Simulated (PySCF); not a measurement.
# C$_{3}$H$_{4}$O$_{3}$S$_{2}$Si: NMR shielding calculation

System: C$_{3}$H$_{4}$O$_{3}$S$_{2}$Si, SMILES O=C(O)[Si]1(O)SC=CS1.
Method: GIAO PBE0/pcSseg-1 NMR shielding, non-relativistic, gas phase (PySCF 2.14.0).

The geometry comes from this level: GFN2-xTB. It belongs to a series of runs on one base structure; here: H on Si replaced by COOH. Figures and captions count atoms from 1; the log counts them from 0 in places.

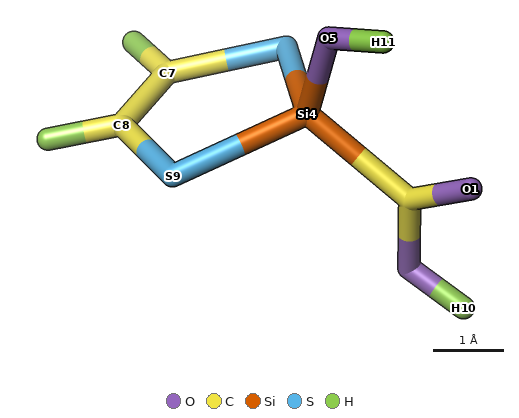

*The structure (stick view, seen at a tilt; atoms are numbered from 1 in the order of the input).*

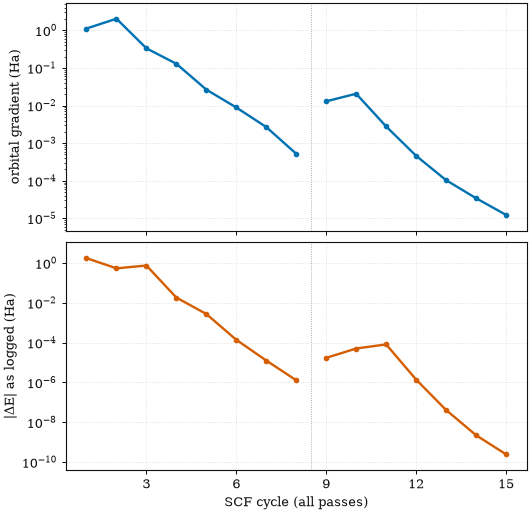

*Convergence of the self-consistent field: orbital gradient and size of the energy change against the SCF cycle. The dotted line marks the change from a coarse to the final integration grid.*

The first 8 cycles use a coarse grid, the final grid takes over at cycle 9, and the field converges after 15 cycles in all.

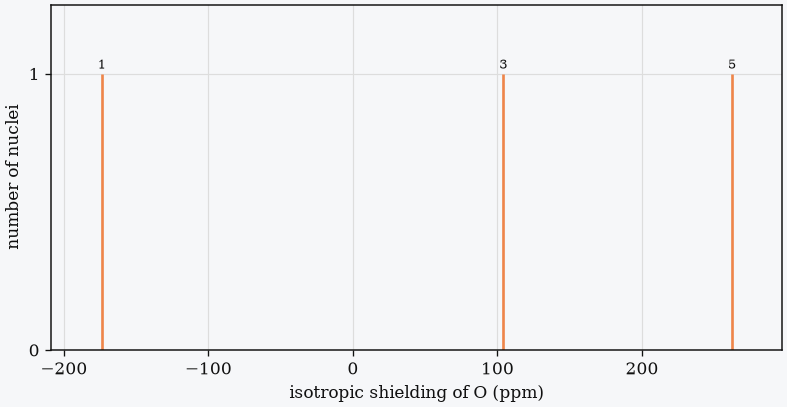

*Isotropic shieldings of the oxygen nuclei in this fixed geometry, labelled by atom number; shielding grows to the right, so chemical shift grows to the left.*

The least shielded is O1 (−173.8 ppm), the most shielded O5 (262.2 ppm).

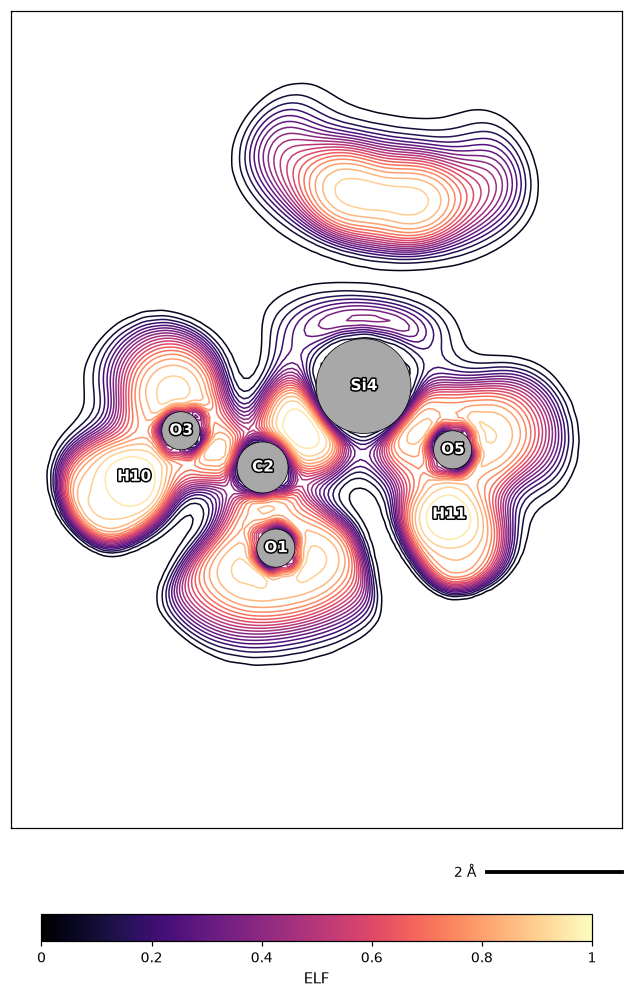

*Electron localisation function on the plane of atoms O1, C2 and Si4. Grey discs, where drawn, cover atomic cores.*

The section cuts through O, C, Si and H sites. C–O (1.21 Å): the ELF peaks at about 0.85 between the atoms (a double or triple bond).

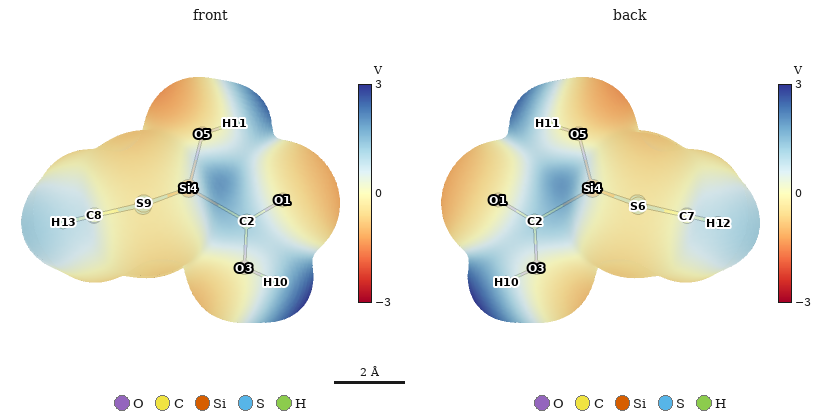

*The molecular electrostatic potential painted on the density surface at 0.002 e/bohr³, seen face on and from behind; red is negative and blue positive.*

A positive charge is drawn to the negative regions and a negative charge to the positive ones.

These pictures come from the run below.

**Input**
```
{"job": {"kind": "nmr", "xc": "PBE0", "basis": "pcSseg-1"}, "charge": 0, "multiplicity": 1}
O      2.864867     1.146869     0.120075
C      2.055253     0.251900     0.125593
O      2.364911    -1.011820     0.363401
Si     0.214543     0.641932    -0.230471
O      0.155135     2.233185    -0.512624
S     -0.631484    -0.466505    -1.860283
C     -2.037074    -1.022129    -0.984813
C     -2.244054    -0.797910     0.307955
S     -1.145570     0.090863     1.334639
H      3.318657    -1.120381     0.530276
H      0.934192     2.788075    -0.468747
H     -2.732730    -1.577366    -1.589617
H     -3.121033    -1.156228     0.818153
```

The first line tells a small driver script what to run in PySCF; the rest is the geometry in Å.

Launched with:
```bash
OMP_NUM_THREADS=1 python <driver script> task.json out
```

**What the program printed**
```
coarse grid: 13872 points
cycle   1  E = -1427.2154927420  dE =  1.769e+00  |g| = 1.115e+00  |ddm| = 3.771e+00
cycle   2  E = -1426.6719106741  dE =  5.436e-01  |g| = 2.033e+00  |ddm| = 2.087e+00
cycle   3  E = -1427.4238147387  dE = -7.519e-01  |g| = 3.322e-01  |ddm| = 1.552e+00
cycle   4  E = -1427.4422467242  dE = -1.843e-02  |g| = 1.288e-01  |ddm| = 2.676e-01
cycle   5  E = -1427.4450031921  dE = -2.756e-03  |g| = 2.650e-02  |ddm| = 8.819e-02
cycle   6  E = -1427.4451419586  dE = -1.388e-04  |g| = 8.877e-03  |ddm| = 2.974e-02
cycle   7  E = -1427.4451546090  dE = -1.265e-05  |g| = 2.682e-03  |ddm| = 6.992e-03
cycle   8  E = -1427.4451558939  dE = -1.285e-06  |g| = 5.221e-04  |ddm| = 2.136e-03
final grid: 124160 points
cycle   9  E = -1427.5317967835  dE = -1.722e-05  |g| = 1.297e-02  |ddm| = 2.706e-02
cycle  10  E = -1427.5317459768  dE =  5.081e-05  |g| = 2.060e-02  |ddm| = 2.372e-02
cycle  11  E = -1427.5318277427  dE = -8.177e-05  |g| = 2.780e-03  |ddm| = 1.512e-02
cycle  12  E = -1427.5318291400  dE = -1.397e-06  |g| = 4.621e-04  |ddm| = 1.879e-03
cycle  13  E = -1427.5318291813  dE = -4.131e-08  |g| = 1.039e-04  |ddm| = 4.834e-04
cycle  14  E = -1427.5318291836  dE = -2.228e-09  |g| = 3.441e-05  |ddm| = 1.388e-04
cycle  15  E = -1427.5318291838  dE = -2.447e-10  |g| = 1.241e-05  |ddm| = 4.181e-05
converged SCF energy = -1427.5318291838

GIAO shielding tensors (ppm)
atom      isotropic    diamagn.    paramagn.     s11        s22        s33       span
  0 O     -173.786     399.790    -573.577   -509.165   -265.877    253.683    762.848
  1 C        3.575     255.173    -251.598    -95.119     28.327     77.518    172.637
  2 O      104.033     391.290    -287.256    -70.620    165.263    217.458    288.078
  3 Si     342.122     877.493    -535.371    279.906    349.401    397.058    117.151
  4 O      262.249     386.740    -124.491    239.623    267.926    279.198     39.575
  5 S      507.068    1058.013    -550.945    354.173    534.038    632.993    278.821
  6 C       63.164     258.920    -195.757    -33.116     87.477    135.130    168.247
  7 C       63.198     259.029    -195.831    -33.136     87.740    134.990    168.126
  8 S      506.333    1058.308    -551.975    353.047    534.535    631.417    278.370
  9 H       24.650      28.494      -3.844     18.432     22.402     33.117     14.684
 10 H       27.552      30.129      -2.577     18.351     22.329     41.976     23.625
 11 H       25.653      29.075      -3.422     21.115     26.190     29.654      8.538
 12 H       25.657      29.257      -3.600     21.123     26.190     29.658      8.535
```

**Key numbers**

```csv
quantity,value
outcome,converged
total energy,−1427.531829 hartree
HOMO,−6.44 eV
LUMO,−1.33 eV
dipole moment,1.51 D
"isotropic shielding, O",−173.8 to 262.2 ppm
"isotropic shielding, C",3.6 to 63.2 ppm
"isotropic shielding, Si",342.1 ppm
"isotropic shielding, S",506.3 to 507.1 ppm
"isotropic shielding, H",24.7 to 27.6 ppm
hardware,"1 CPU thread, shared host"
wall time,73 s
peak memory,0.86 GiB
```

Hardware used: one thread of Arm Neoverse N1. The machine was shared with other jobs.
